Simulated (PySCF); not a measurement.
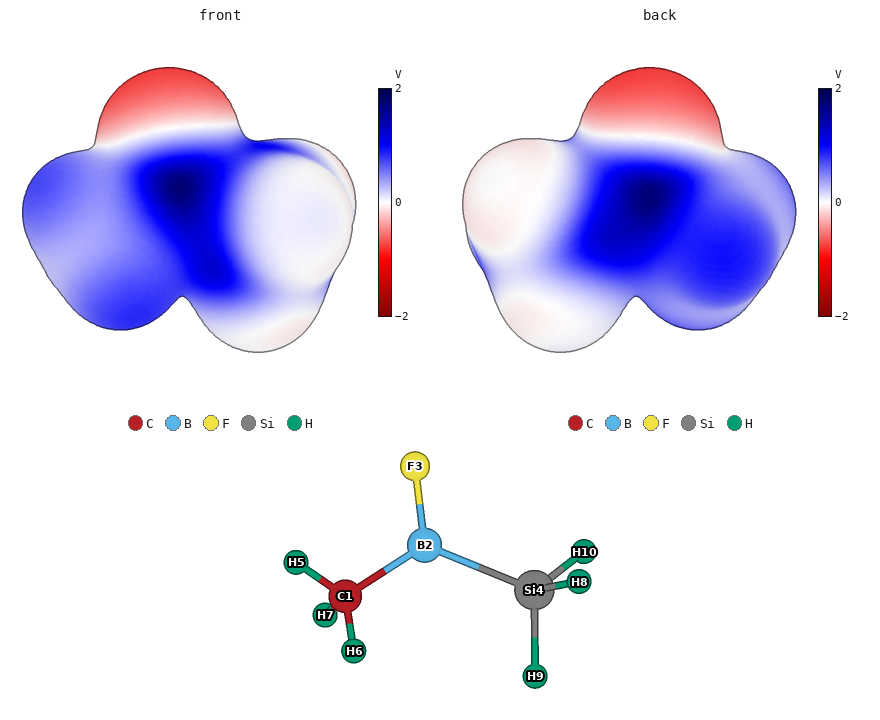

CH₆BFSi (SMILES CB(F)[SiH3]). The electrostatic potential painted on the density surface at 0.002 e/bohr³, seen from the front and from behind; the colour scale runs from red (negative) to blue (positive). The bare structure is drawn below in the same view.

Geometry: GFN2-xTB.

Computed with PySCF, B3LYP/def2-SVPD, SCF density, gas phase.

Input

```
{"job": {"kind": "uv", "xc": "B3LYP", "basis": "def2-SVPD", "nstates": 8, "ntriplets": 3}, "charge": 0, "multiplicity": 1}
C     -1.580391    -0.091723     0.123128
B     -0.206840     0.625832    -0.185394
F     -0.287314     1.878498    -0.618065
Si     1.582666    -0.206925    -0.009341
H     -2.383347     0.606257     0.353033
H     -1.513107    -0.821220     0.926760
H     -1.893287    -0.644717    -0.764720
H      2.283026     0.235268     1.205465
H      1.524315    -1.672795     0.075604
H      2.483162     0.096177    -1.128996
```

Command:

```sh
OMP_NUM_THREADS=1 python probes_run.py task.json out
```

> Which sites attract a positive test charge, and which a negative one?

A positive charge is drawn to the negative regions and a negative charge to the positive ones. The most negative region (about −0.7 V) lies over F3, the most positive (about +1.7 V) over B2.

The TDDFT B3LYP/def2-SVPD run behind this (10 atoms in its input) took 13 s of wall time on one thread of Arm Neoverse V1, with a peak memory of 0.51 GiB. The host was shared, so the time is rough.
